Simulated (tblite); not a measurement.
## Run report: C5H13FS2Si, geometry relaxation (part 3 of 4)

Continued. System: C5H13FS2Si. Method: GFN2-xTB geometry optimisation, gas phase (tblite 0.8.0). It belongs to a series of runs on one base structure; here: H on Si replaced by SCH3.

Geometry of the input (Å):
```
C  3.7871  0.0999  0.8174
S  2.0346  0.1420  1.3262
Si 0.8880  -0.2699  -0.3946
F  1.2857  -1.8136  -0.9528
C  -0.9469  -0.2778  -0.0799
C  -1.5983  -0.2201  -1.4805
C  -1.4708  -1.5083  0.5585
C  -1.4530  0.9479  0.6361
S  -1.0619  2.3980  -0.4041
H  3.7953  0.5190  -0.2099
H  4.1822  -0.9339  0.7403
H  4.4153  0.7382  1.4734
H  1.2283  0.7285  -1.4188
H  -1.2699  -1.1765  -1.9703
H  -1.0691  0.6134  -1.9907
H  -2.6888  -0.0916  -1.4135
H  -0.8113  -1.9841  1.2959
H  -1.8108  -2.2172  -0.2480
H  -2.4185  -1.2144  1.0954
H  -1.0599  1.0535  1.6688
H  -2.5711  0.8828  0.6747
H  -1.3968  3.6038  0.2760
```

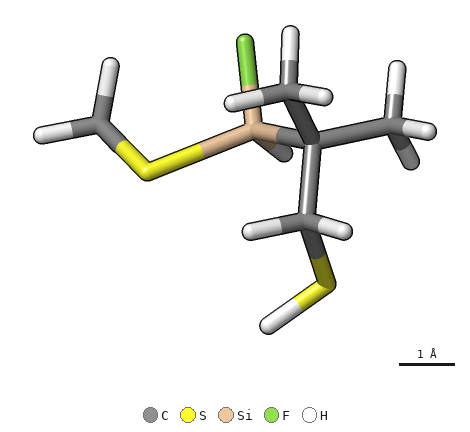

**Figure 1.** The geometry at step 83 of the log (stick view, seen at a tilt).

## Trajectory as extended XYZ, continued
```
22
Properties=species:S:1:pos:R:3:forces:R:3 step=64 energy=-826.46108
C     3.5965    0.0543    0.8239   -0.0050  -0.0020   0.0020
S     1.8790    0.3908    1.3160   -0.0280   0.0040  -0.0430
Si    0.8887   -0.1172   -0.5134    0.0400  -0.0160   0.0220
F     1.3965   -1.6030   -0.9262   -0.0200   0.0020  -0.0030
C    -0.9926   -0.2276   -0.2198   -0.0060  -0.0240   0.0530
C    -1.7275   -0.3114   -1.5549    0.0170  -0.0020  -0.0110
C    -1.3499   -1.4600    0.6167   -0.0230  -0.0590   0.0430
C    -1.4546    1.0105    0.5392   -0.0010   0.0370   0.0080
S    -0.9529    2.5268   -0.3625    0.0030   0.0120  -0.0190
H     3.8468    0.6498   -0.0481   -0.0050  -0.0150   0.0120
H     3.7150   -1.0036    0.6132   -0.0370   0.0150  -0.0230
H     4.2229    0.3391    1.6625   -0.0090   0.0010   0.0040
H     1.3698    0.6825   -1.6232   -0.0250   0.0210   0.0040
H    -1.3910   -1.1689   -2.1306    0.0360  -0.0350   0.0010
H    -1.5592    0.5836   -2.1470    0.0250   0.0520  -0.0290
H    -2.7989   -0.4124   -1.3875   -0.0280   0.0050  -0.0040
H    -0.9016   -1.4121    1.6081    0.0190   0.0190  -0.0300
H    -1.0048   -2.3677    0.1267    0.0080   0.0160  -0.0120
H    -2.4323   -1.5296    0.7328    0.0320   0.0020   0.0260
H    -0.9840    1.0554    1.5201   -0.0020  -0.0130   0.0070
H    -2.5407    1.0258    0.6502   -0.0020   0.0060  -0.0100
H    -0.8356    3.3142    0.7029    0.0120  -0.0260   0.0030
22
Properties=species:S:1:pos:R:3:forces:R:3 step=68 energy=-826.46396
C     3.5842    0.0500    0.8234   -0.0130   0.0070  -0.0020
S     1.8710    0.4179    1.3073    0.0110   0.0070   0.0210
Si    0.8889   -0.1083   -0.5153   -0.0430   0.0100  -0.0160
F     1.4160   -1.5853   -0.9321   -0.0260  -0.0140   0.0070
C    -0.9926   -0.2285   -0.2132   -0.0050   0.0270  -0.0370
C    -1.7226   -0.3194   -1.5532   -0.0020   0.0180   0.0020
C    -1.3467   -1.4643    0.6221    0.0340   0.0470  -0.0190
C    -1.4606    1.0147    0.5400   -0.0140  -0.0250  -0.0220
S    -0.9861    2.5399   -0.3658    0.0360  -0.0210   0.0090
H     3.8539    0.6550   -0.0355    0.0040   0.0100   0.0030
H     3.6756   -1.0049    0.5875   -0.0170   0.0030   0.0080
H     4.2105    0.3045    1.6719   -0.0090  -0.0190  -0.0090
H     1.3574    0.6977   -1.6263   -0.0270   0.0170   0.0010
H    -1.3836   -1.1831   -2.1218    0.0180   0.0360   0.0270
H    -1.5515    0.5755   -2.1491    0.0100  -0.0260   0.0050
H    -2.7962   -0.4197   -1.3892    0.0250   0.0130  -0.0170
H    -0.8996   -1.4050    1.6116    0.0250  -0.0240   0.0260
H    -0.9901   -2.3661    0.1297    0.0040   0.0040   0.0130
H    -2.4278   -1.5428    0.7344    0.0110   0.0050   0.0270
H    -0.9914    1.0710    1.5215   -0.0170  -0.0290  -0.0250
H    -2.5469    1.0195    0.6466   -0.0100   0.0010   0.0230
H    -0.7722    3.3014    0.7048    0.0050  -0.0450  -0.0260
22
Properties=species:S:1:pos:R:3:forces:R:3 step=72 energy=-826.46809
C     3.5693    0.0472    0.8222   -0.0150  -0.0010  -0.0030
S     1.8624    0.4471    1.3029    0.0180  -0.0010  -0.0140
Si    0.8826   -0.0945   -0.5178   -0.0200   0.0280   0.0140
F     1.4168   -1.5706   -0.9321   -0.0280   0.0280   0.0130
C    -0.9950   -0.2249   -0.2125   -0.0090   0.0190   0.0010
C    -1.7171   -0.3203   -1.5535    0.0020  -0.0280  -0.0010
C    -1.3359   -1.4612    0.6270    0.0120   0.0230  -0.0030
C    -1.4717    1.0149    0.5356   -0.0110  -0.0050   0.0190
S    -1.0003    2.5394   -0.3744   -0.0020  -0.0710   0.0300
H     3.8641    0.6624   -0.0217   -0.0150   0.0090   0.0160
H     3.6292   -1.0044    0.5629    0.0110   0.0060   0.0150
H     4.1957    0.2650    1.6806   -0.0050  -0.0230  -0.0100
H     1.3318    0.7217   -1.6284    0.0010  -0.0010  -0.0160
H    -1.3665   -1.1878   -2.1058   -0.0110  -0.0120  -0.0480
H    -1.5424    0.5677   -2.1583    0.0030  -0.0170   0.0290
H    -2.7901   -0.4226   -1.3939   -0.0090   0.0060  -0.0330
H    -0.8868   -1.3946    1.6160    0.0220  -0.0200   0.0010
H    -0.9711   -2.3607    0.1366    0.0030  -0.0020   0.0140
H    -2.4157   -1.5536    0.7455    0.0190   0.0220   0.0080
H    -1.0038    1.0722    1.5167    0.0120   0.0000  -0.0010
H    -2.5573    1.0145    0.6520   -0.0060   0.0060  -0.0340
H    -0.7085    3.2626    0.6997    0.0270   0.0320   0.0020
22
Properties=species:S:1:pos:R:3:forces:R:3 step=75 energy=-826.47078
C     3.5514    0.0422    0.8206    0.0320  -0.0070   0.0060
S     1.8562    0.4790    1.2967   -0.0300   0.0120   0.0200
Si    0.8756   -0.0725   -0.5193    0.0220   0.0420  -0.0090
F     1.4224   -1.5454   -0.9290   -0.0290   0.0350   0.0110
C    -0.9969   -0.2196   -0.2114    0.0060  -0.0640   0.0230
C    -1.7117   -0.3299   -1.5538   -0.0120  -0.0040  -0.0080
C    -1.3234   -1.4550    0.6319   -0.0020  -0.0720   0.0390
C    -1.4851    1.0133    0.5362   -0.0040  -0.0070   0.0120
S    -1.0257    2.5356   -0.3714    0.0490   0.0950   0.0240
H     3.8694    0.6719   -0.0036    0.0010  -0.0010  -0.0020
H     3.5821   -1.0036    0.5368    0.0200  -0.0110  -0.0110
H     4.1797    0.2160    1.6872   -0.0020  -0.0020   0.0080
H     1.3115    0.7460   -1.6341    0.0090  -0.0110  -0.0120
H    -1.3545   -1.2002   -2.0981   -0.0290  -0.0070  -0.0320
H    -1.5326    0.5534   -2.1623    0.0030   0.0180  -0.0090
H    -2.7859   -0.4274   -1.4028   -0.0160  -0.0230  -0.0230
H    -0.8717   -1.3875    1.6206    0.0130   0.0070  -0.0210
H    -0.9539   -2.3551    0.1447   -0.0040   0.0130   0.0030
H    -2.4021   -1.5555    0.7546    0.0170   0.0180   0.0090
H    -1.0144    1.0767    1.5144   -0.0140  -0.0190   0.0400
H    -2.5700    1.0048    0.6495   -0.0320  -0.0010  -0.0070
H    -0.6308    3.2322    0.6916    0.0030  -0.0130  -0.0610
22
Properties=species:S:1:pos:R:3:forces:R:3 step=79 energy=-826.47351
C     3.5403    0.0372    0.8216   -0.0070  -0.0080   0.0170
S     1.8505    0.5118    1.2921    0.0310  -0.0050   0.0030
Si    0.8664   -0.0415   -0.5216   -0.0140  -0.0050   0.0040
F     1.4135   -1.5147   -0.9257    0.0140  -0.0050  -0.0030
C    -1.0023   -0.2227   -0.2069   -0.0080   0.0390  -0.0260
C    -1.7116   -0.3387   -1.5546   -0.0070   0.0100   0.0010
C    -1.3104   -1.4595    0.6415    0.0060   0.0370  -0.0260
C    -1.4987    1.0113    0.5387    0.0080   0.0100  -0.0300
S    -1.0314    2.5365   -0.3713    0.0050  -0.0030   0.0460
H     3.8804    0.6814    0.0168    0.0080  -0.0380   0.0180
H     3.5448   -1.0033    0.5141    0.0130   0.0320  -0.0220
H     4.1649    0.1689    1.6986   -0.0120   0.0200  -0.0010
H     1.2901    0.7653   -1.6482    0.0210   0.0120  -0.0120
H    -1.3507   -1.2073   -2.1009   -0.0160   0.0110   0.0130
H    -1.5283    0.5459   -2.1617   -0.0090  -0.0010   0.0080
H    -2.7880   -0.4374   -1.4175    0.0050  -0.0230   0.0180
H    -0.8574   -1.3777    1.6275    0.0050  -0.0070   0.0070
H    -0.9256   -2.3524    0.1562   -0.0160  -0.0320  -0.0030
H    -2.3875   -1.5678    0.7616   -0.0020  -0.0240   0.0300
H    -1.0287    1.0771    1.5189   -0.0690  -0.0190  -0.0100
H    -2.5859    1.0047    0.6443    0.0360   0.0040  -0.0020
H    -0.5548    3.2022    0.6757    0.0100  -0.0040  -0.0310
22
Properties=species:S:1:pos:R:3:forces:R:3 step=83 energy=-826.47530
C     3.5330    0.0328    0.8241    0.0140   0.0060  -0.0110
S     1.8506    0.5299    1.2919   -0.0090  -0.0120  -0.0210
Si    0.8632   -0.0235   -0.5221    0.0090  -0.0120  -0.0110
F     1.4155   -1.4963   -0.9219    0.0180  -0.0020  -0.0080
C    -1.0037   -0.2197   -0.2084    0.0060  -0.0120   0.0070
C    -1.7112   -0.3427   -1.5557   -0.0070  -0.0020   0.0040
C    -1.3033   -1.4572    0.6431    0.0000  -0.0100   0.0110
C    -1.5061    1.0114    0.5361   -0.0200  -0.0050   0.0070
S    -1.0421    2.5393   -0.3666    0.0080   0.0180   0.0150
H     3.8875    0.6801    0.0295    0.0200   0.0180  -0.0040
H     3.5248   -0.9998    0.4931    0.0060  -0.0030   0.0290
H     4.1553    0.1455    1.7051   -0.0070  -0.0090  -0.0010
H     1.2842    0.7815   -1.6535    0.0110  -0.0050   0.0220
H    -1.3507   -1.2135   -2.0979    0.0150   0.0030   0.0050
H    -1.5253    0.5397   -2.1643   -0.0360   0.0030  -0.0060
H    -2.7871   -0.4467   -1.4204   -0.0070   0.0080   0.0230
H    -0.8446   -1.3747    1.6272    0.0150   0.0010  -0.0170
H    -0.9230   -2.3539    0.1587   -0.0090   0.0170  -0.0040
H    -2.3789   -1.5709    0.7762    0.0020   0.0040   0.0020
H    -1.0518    1.0725    1.5227    0.0010   0.0030   0.0050
H    -2.5918    0.9996    0.6395   -0.0390   0.0140  -0.0390
H    -0.5051    3.1858    0.6628    0.0080  -0.0230  -0.0100
22
Properties=species:S:1:pos:R:3:forces:R:3 step=87 energy=-826.47845
C     3.5186    0.0259    0.8256    0.0250   0.0050   0.0000
S     1.8457    0.5726    1.2778    0.0540   0.0070   0.0530
Si    0.8570    0.0142   -0.5296   -0.1020  -0.0400  -0.0020
F     1.4316   -1.4511   -0.9190    0.0090  -0.0400  -0.0370
C    -1.0099   -0.2147   -0.2083   -0.0490   0.0030  -0.0160
C    -1.7181   -0.3555   -1.5547    0.0090   0.0120   0.0020
C    -1.2843   -1.4541    0.6522    0.0040   0.0040  -0.0080
C    -1.5365    1.0129    0.5305    0.0040  -0.0370  -0.0010
S    -1.0622    2.5500   -0.3493    0.0530   0.0720   0.0470
H     3.9169    0.6886    0.0635    0.0000  -0.0080   0.0210
H     3.4744   -0.9931    0.4563    0.0190   0.0180   0.0280
H     4.1273    0.0770    1.7227   -0.0330   0.0080  -0.0210
H     1.2784    0.8212   -1.6575   -0.0070   0.0080  -0.0130
H    -1.3408   -1.2258   -2.0877   -0.0350   0.0230   0.0000
H    -1.5416    0.5254   -2.1708   -0.0410  -0.0280   0.0210
H    -2.7950   -0.4683   -1.4198    0.0690  -0.0150   0.0180
H    -0.7998   -1.3609    1.6225    0.0040  -0.0220   0.0080
H    -0.9123   -2.3525    0.1642    0.0310   0.0380  -0.0190
H    -2.3549   -1.5830    0.8141    0.0170   0.0650  -0.0120
H    -1.1088    1.0639    1.5292   -0.0200   0.0420   0.0110
H    -2.6263    1.0056    0.6013    0.0260  -0.0270  -0.0280
H    -0.3700    3.1210    0.6360   -0.0380  -0.0880  -0.0520
22
Properties=species:S:1:pos:R:3:forces:R:3 step=91 energy=-826.48215
C     3.5204    0.0254    0.8269    0.0060  -0.0060   0.0160
S     1.8499    0.5804    1.2758   -0.0160  -0.0070  -0.0230
Si    0.8498    0.0196   -0.5326    0.0690  -0.0020   0.0150
F     1.4372   -1.4428   -0.9229   -0.0320   0.0030  -0.0240
C    -1.0142   -0.2115   -0.2094    0.0510  -0.0020   0.0090
C    -1.7223   -0.3569   -1.5526   -0.0170  -0.0160   0.0080
C    -1.2788   -1.4513    0.6521    0.0140   0.0140   0.0100
C    -1.5461    1.0122    0.5283    0.0120   0.0320  -0.0210
S    -1.0624    2.5531   -0.3451    0.0180   0.0280   0.0570
H     3.9311    0.6914    0.0743   -0.0090  -0.0190   0.0190
H     3.4704   -0.9915    0.4531    0.0210   0.0210   0.0040
H     4.1190    0.0633    1.7305    0.0010   0.0180  -0.0060
H     1.2790    0.8305   -1.6584   -0.0380  -0.0250   0.0230
H    -1.3439   -1.2250   -2.0856   -0.0070  -0.0060  -0.0270
H    -1.5638    0.5229   -2.1720    0.0030   0.0190   0.0070
H    -2.7936   -0.4792   -1.4064   -0.0500  -0.0320   0.0030
H    -0.7867   -1.3558    1.6187   -0.0100  -0.0270   0.0040
H    -0.9053   -2.3473    0.1613    0.0080   0.0240  -0.0160
H    -2.3481   -1.5780    0.8205    0.0090   0.0290  -0.0030
H    -1.1350    1.0636    1.5343   -0.0110   0.0350  -0.0130
H    -2.6360    1.0040    0.5810   -0.0020  -0.0100  -0.0140
H    -0.3311    3.0925    0.6272   -0.0190  -0.0720  -0.0290
22
Properties=species:S:1:pos:R:3:forces:R:3 step=95 energy=-826.48793
C     3.5163    0.0208    0.8422    0.0250  -0.0060   0.0260
S     1.8516    0.6263    1.2540    0.0180  -0.0480  -0.0190
Si    0.8395    0.0497   -0.5443    0.0570   0.0280  -0.0140
F     1.4402   -1.4013   -0.9552   -0.0480  -0.0030   0.0120
C    -1.0214   -0.1978   -0.2090    0.0350   0.0070  -0.0160
C    -1.7508   -0.3729   -1.5401    0.0190  -0.0100  -0.0110
C    -1.2411   -1.4383    0.6621    0.0080   0.0270   0.0220
C    -1.5888    1.0245    0.5077   -0.0220  -0.0120   0.0210
S    -1.0558    2.5736   -0.3126    0.1430   0.1060   0.2160
H     3.9867    0.6979    0.1345   -0.0500  -0.0250   0.0280
H     3.4464   -0.9791    0.4269    0.0010   0.0450   0.0160
H     4.0787    0.0004    1.7704   -0.0070   0.0190  -0.0230
H     1.2615    0.8673   -1.6637   -0.0330   0.0160  -0.0440
H    -1.3508   -1.2224   -2.0879    0.0120  -0.0010  -0.0090
H    -1.6392    0.5165   -2.1579   -0.0110  -0.0090   0.0210
H    -2.8150   -0.5431   -1.3736    0.0340   0.0000   0.0060
H    -0.7105   -1.3484    1.6095   -0.0250   0.0070  -0.0110
H    -0.8715   -2.3226    0.1458   -0.0830   0.0030   0.0360
H    -2.3031   -1.5632    0.8730    0.0310  -0.0590  -0.0160
H    -1.2637    1.0739    1.5462    0.0250  -0.0020  -0.0670
H    -2.6806    1.0176    0.4766    0.0310   0.0150   0.0050
H    -0.1391    2.9398    0.5944   -0.1600  -0.0960  -0.1800
22
Properties=species:S:1:pos:R:3:forces:R:3 step=99 energy=-826.49266
C     3.5105    0.0199    0.8451    0.0170   0.0050  -0.0060
S     1.8465    0.6191    1.2568   -0.0070  -0.0110   0.0240
Si    0.8457    0.0541   -0.5474   -0.0460  -0.0120  -0.0290
F     1.4292   -1.4041   -0.9553   -0.0090  -0.0030   0.0000
C    -1.0149   -0.1952   -0.2113   -0.0320  -0.0150   0.0130
C    -1.7430   -0.3752   -1.5424   -0.0030   0.0030  -0.0030
C    -1.2372   -1.4317    0.6650   -0.0150  -0.0280   0.0030
C    -1.5875    1.0242    0.5059    0.0070   0.0270  -0.0100
S    -1.0544    2.5801   -0.3038   -0.0010   0.0250   0.0710
H     3.9705    0.6974    0.1333    0.0010   0.0140   0.0040
H     3.4413   -0.9776    0.4265    0.0150  -0.0070   0.0330
H     4.0769    0.0055    1.7698    0.0070   0.0010  -0.0070
H     1.2565    0.8681   -1.6735   -0.0100   0.0160  -0.0270
H    -1.3438   -1.2250   -2.0903    0.0260   0.0120  -0.0030
H    -1.6335    0.5156   -2.1572    0.0020   0.0010  -0.0130
H    -2.8076   -0.5448   -1.3786    0.0280  -0.0090   0.0250
H    -0.6995   -1.3472    1.6082   -0.0110   0.0130  -0.0080
H    -0.8886   -2.3223    0.1478    0.0060  -0.0170   0.0060
H    -2.2968   -1.5579    0.8835   -0.0130   0.0130   0.0010
H    -1.2600    1.0717    1.5429    0.0130  -0.0070  -0.0350
H    -2.6789    1.0188    0.4746    0.0300  -0.0030   0.0030
H    -0.1419    2.9258    0.5997   -0.0060  -0.0190  -0.0410
22
Properties=species:S:1:pos:R:3:forces:R:3 step=103 energy=-826.49473
C     3.5152    0.0214    0.8527   -0.0220  -0.0100   0.0010
S     1.8439    0.6125    1.2521   -0.0100  -0.0060  -0.0190
Si    0.8431    0.0564   -0.5602    0.0120  -0.0020   0.0180
F     1.4197   -1.4049   -0.9654    0.0060   0.0080  -0.0120
C    -1.0148   -0.1928   -0.2134    0.0060   0.0060  -0.0190
C    -1.7490   -0.3775   -1.5396   -0.0010  -0.0030  -0.0050
C    -1.2321   -1.4295    0.6660   -0.0080   0.0160  -0.0110
C    -1.5901    1.0289    0.4983    0.0000  -0.0220   0.0080
S    -1.0533    2.5932   -0.2860   -0.0030   0.0190   0.0030
H     3.9768    0.7019    0.1450    0.0020  -0.0020  -0.0030
H     3.4500   -0.9778    0.4377    0.0230   0.0010   0.0030
H     4.0754    0.0069    1.7812    0.0010   0.0170   0.0010
H     1.2477    0.8728   -1.6893   -0.0130  -0.0100   0.0130
H    -1.3417   -1.2174   -2.0967    0.0170   0.0100   0.0000
H    -1.6627    0.5184   -2.1510    0.0060  -0.0040  -0.0050
H    -2.8065   -0.5659   -1.3582   -0.0120  -0.0170  -0.0200
H    -0.6950   -1.3384    1.6090   -0.0140  -0.0010  -0.0120
H    -0.8811   -2.3203    0.1503    0.0120  -0.0020   0.0140
H    -2.2914   -1.5584    0.8829   -0.0200   0.0130   0.0130
H    -1.2780    1.0707    1.5387    0.0170  -0.0100   0.0220
H    -2.6797    1.0233    0.4493   -0.0150   0.0070   0.0250
H    -0.1069    2.8960    0.5955    0.0180  -0.0090  -0.0160
```

The GFN2-xTB geometry optimisation behind this (22 atoms in its input) took 2.7 s on one thread of Arm Neoverse N1, with a peak memory of 0.18 GiB. The host was shared with other jobs.
